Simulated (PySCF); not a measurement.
Run report: C3H4O2Si, saddle-point search

C3H4O2Si, computed with B3LYP-D3(BJ)/def2-SVP saddle search from the GFN2-xTB point and Hessian, gas phase (PySCF 2.14.0).

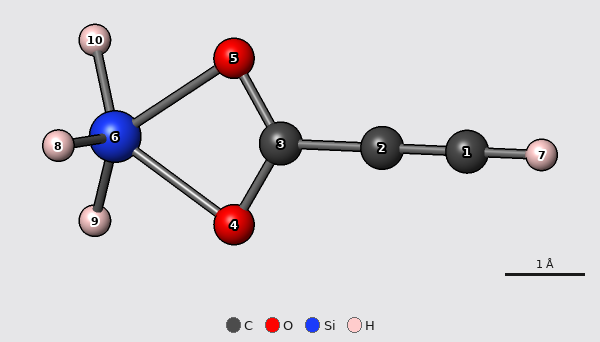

Figure 1. The starting structure (ball-and-stick view, seen at a tilt; atoms are numbered from 1 in the order of the input).

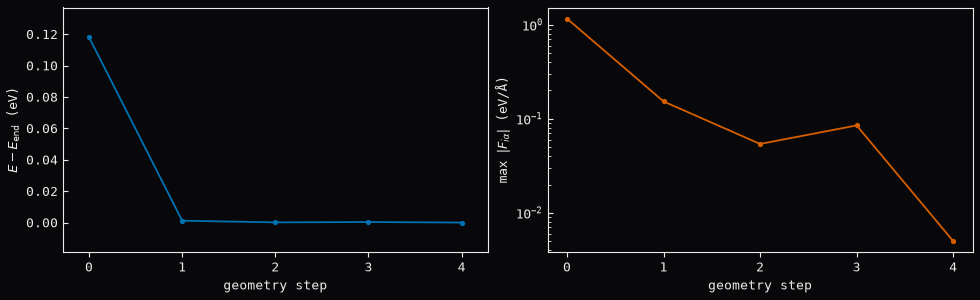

Figure 2. Progress of the saddle-point search, step by step (steps are counted from 0).

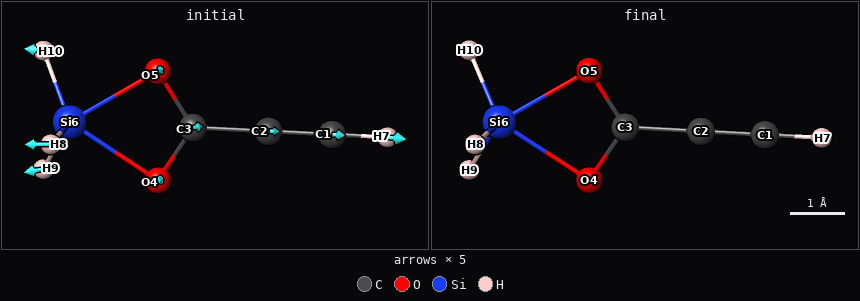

Figure 3. Before (left) and after (right) the saddle-point search, at one scale (ball-and-stick view, seen at a tilt). The teal arrows give the displacements, magnified 5 times. H8 moves most after the best rigid fit: 0.11 Å. Largest moves by element: H 0.11 Å, C 0.06 Å, O 0.04 Å, Si 0.01 Å. Distances before and after: Si6–H8 1.450 → 1.482 Å, Si6–H10 1.465 → 1.494 Å, C1–H7 1.051 → 1.075 Å, O4–Si6 1.975 → 1.999 Å. Among the angles that change: O4–Si6–H8 94.7° → 98.8°, H8–Si6–H9 114.9° → 111.0°, O4–Si6–H9 85.1° → 87.2°. Over 4 geometry steps the energy falls by 0.118 eV. The largest force component goes from 1.2 to 0.005 eV/Å. (Atoms are counted from 1 in the order of the input.)

These pictures come from the run below.

Input file
```
{"job": {"xc": "B3LYP", "basis": "def2-SVP", "kind": "refine"}, "charge": 0, "multiplicity": 1}
C      3.031018    -0.333704     0.026368
C      1.838771    -0.198487     0.007197
C      0.418665    -0.038682    -0.015060
O     -0.343357    -0.955647    -0.400455
O     -0.132353     1.026082     0.349260
Si    -1.892209     0.210807    -0.023414
H      4.074964    -0.451727     0.043161
H     -2.084134    -0.279483     1.327227
H     -2.570378    -0.565674    -1.063903
H     -2.340988     1.586515    -0.250380
```

The first line tells a small driver script what to run in PySCF; the rest is the geometry in Å.

Launched with:
```bash
OMP_NUM_THREADS=1 python <driver script> task.json out
```

Log
```
step      E/eV     max force
  0    -15138.76358   1.1713
  1    -15138.88051   0.1556
  2    -15138.88157   0.0664
  3    -15138.88134   0.0861
  4    -15138.88169   0.0052
```

Trajectory as extended XYZ (Å, eV, eV/Å), 5 frames, from step=0 to step=4
```
10
Properties=species:S:1:pos:R:3:forces:R:3 step=0 energy=-15138.76358
C     3.0310   -0.3337    0.0264    0.1180  -0.0100  -0.0030
C     1.8388   -0.1985    0.0072   -0.6490   0.0510   0.0470
C     0.4187   -0.0387   -0.0151    1.1630  -0.1360   0.0300
O    -0.3434   -0.9556   -0.4005   -0.4290  -0.5610  -0.3510
O    -0.1324    1.0261    0.3493   -0.2920   0.7210   0.1340
Si   -1.8922    0.2108   -0.0234    0.4290   0.0050  -0.1340
H     4.0750   -0.4517    0.0432    1.0270  -0.1160   0.0150
H    -2.0841   -0.2795    1.3272   -0.4610  -0.1640   0.5650
H    -2.5704   -0.5657   -1.0639   -0.4910  -0.2480  -0.2850
H    -2.3410    1.5865   -0.2504   -0.4150   0.4590  -0.0180
10
Properties=species:S:1:pos:R:3:forces:R:3 step=1 energy=-15138.88051
C     3.0857   -0.3451    0.0427    0.1530  -0.0240   0.0150
C     1.8867   -0.1990   -0.0073   -0.0840   0.0090   0.0040
C     0.4640   -0.0287   -0.0563   -0.1130   0.0200  -0.0220
O    -0.3188   -0.9436   -0.4507   -0.0510  -0.0170  -0.0050
O    -0.1066    1.0445    0.3018   -0.0470   0.0250   0.0110
Si   -1.9011    0.2121   -0.0239    0.1430  -0.0070  -0.0250
H     4.1509   -0.4774    0.0923    0.0300   0.0010  -0.0100
H    -2.1638   -0.2779    1.3464   -0.0240  -0.0200   0.0590
H    -2.6646   -0.5783   -1.0329   -0.0070  -0.0270  -0.0270
H    -2.4324    1.5934   -0.2121   -0.0010   0.0390  -0.0020
10
Properties=species:S:1:pos:R:3:forces:R:3 step=2 energy=-15138.88157
C     3.0870   -0.3434    0.0365    0.0380  -0.0040   0.0050
C     1.8857   -0.2019    0.0023   -0.0420   0.0040  -0.0020
C     0.4606   -0.0332   -0.0419    0.0090   0.0010  -0.0050
O    -0.3228   -0.9482   -0.4361    0.0110  -0.0030  -0.0010
O    -0.1110    1.0399    0.3160    0.0110   0.0010   0.0010
Si   -1.8940    0.2120   -0.0261   -0.0540  -0.0070   0.0380
H     4.1542   -0.4693    0.0680    0.0120  -0.0020   0.0000
H    -2.1873   -0.2747    1.3443    0.0140   0.0040  -0.0160
H    -2.6521   -0.5777   -1.0426   -0.0010  -0.0020  -0.0120
H    -2.4203    1.5966   -0.2205    0.0010   0.0090  -0.0080
10
Properties=species:S:1:pos:R:3:forces:R:3 step=3 energy=-15138.88134
C     3.0887   -0.3417    0.0327    0.0000  -0.0030   0.0020
C     1.8862   -0.2044    0.0081    0.0090   0.0020  -0.0030
C     0.4605   -0.0371   -0.0324   -0.0300   0.0030  -0.0030
O    -0.3223   -0.9524   -0.4269   -0.0120   0.0100   0.0000
O    -0.1103    1.0364    0.3258   -0.0130  -0.0050  -0.0050
Si   -1.9012    0.2125   -0.0247    0.0850  -0.0070  -0.0120
H     4.1569   -0.4641    0.0540   -0.0040   0.0000   0.0040
H    -2.1958   -0.2738    1.3438   -0.0120   0.0010   0.0020
H    -2.6476   -0.5755   -1.0511   -0.0110  -0.0050   0.0060
H    -2.4152    1.6001   -0.2292   -0.0110   0.0030   0.0090
10
Properties=species:S:1:pos:R:3:forces:R:3 step=4 energy=-15138.88169
C     3.0880   -0.3430    0.0360    0.0020   0.0000  -0.0020
C     1.8861   -0.2027    0.0034   -0.0030   0.0000   0.0010
C     0.4606   -0.0345   -0.0395   -0.0010   0.0010  -0.0010
O    -0.3226   -0.9496   -0.4336   -0.0010   0.0010  -0.0010
O    -0.1106    1.0386    0.3190   -0.0010   0.0000  -0.0010
Si   -1.8973    0.2121   -0.0249    0.0050  -0.0010  -0.0010
H     4.1557   -0.4675    0.0642    0.0010  -0.0010   0.0030
H    -2.1892   -0.2745    1.3444    0.0010   0.0000   0.0010
H    -2.6516   -0.5769   -1.0454   -0.0020  -0.0010   0.0000
H    -2.4190    1.5981   -0.2236   -0.0020   0.0010   0.0020
```

Summary

| quantity | value |
| --- | --- |
| outcome | converged |
| total energy | −556.343645 hartree |
| hardware | 1 CPU thread, shared host |
| wall time | 26 s |
| peak memory | 0.6 GiB |

Hardware: one thread of Arm Neoverse V1. The machine was shared with other jobs.
